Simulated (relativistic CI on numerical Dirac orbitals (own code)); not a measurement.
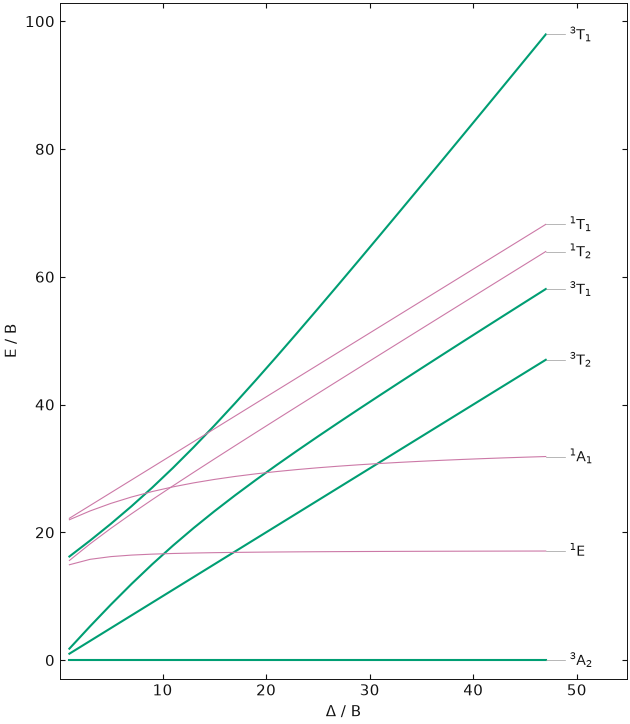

Term energies above the ground term against the cubic field splitting, with B = 1,020 cm⁻¹, C = 4,690 cm⁻¹. Parametric ligand-field model of a d shell (Racah B and C, crystal field, no spin-orbit coupling), computed by exact diagonalisation. Parity subscripts are left off.

Question: For which dⁿ configuration and site is this Tanabe–Sugano diagram drawn?

Answer: d⁸ in an octahedral field (d² in a tetrahedral field gives the same diagram). The ground term is ³A₂ over the whole range. At Δ/B = 41.0 the lowest spin-allowed transitions from ³A₂ go to ³T₂ at 41,800 cm⁻¹ (239 nm), ³T₁ at 53,000 cm⁻¹ (189 nm) and ³T₁ at 87,800 cm⁻¹ (114 nm).
